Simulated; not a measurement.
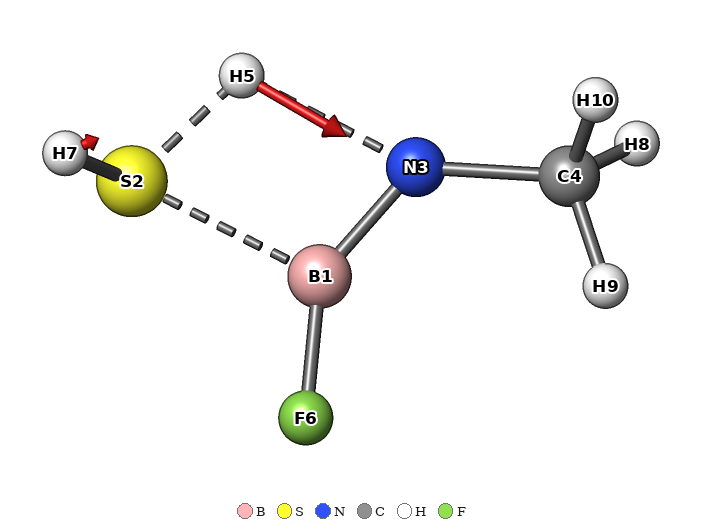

The arrows show one normal mode. Broken sticks mark bonds that form or break. Harmonic vibrations computed with RKS PBE0-D4/def2-TZVP at a stationary point of the same level. It is a saddle point of order 1.

Q: At what wavenumber does it lie?

A: 490i cm⁻¹; it is mode 1 of 24 counted from the lowest. It is the reaction coordinate: S2–H5 forms (1.40 Å), B1–S2 breaks (2.04 Å), N3–H5 breaks (1.85 Å), or the reverse.

Timing: the PBE0-D4/def2-TZVP vibrational analysis behind this (10 atoms in its input) took 1.8 min on 4 threads of Arm Neoverse V1. The host was shared, and the program was a development build.
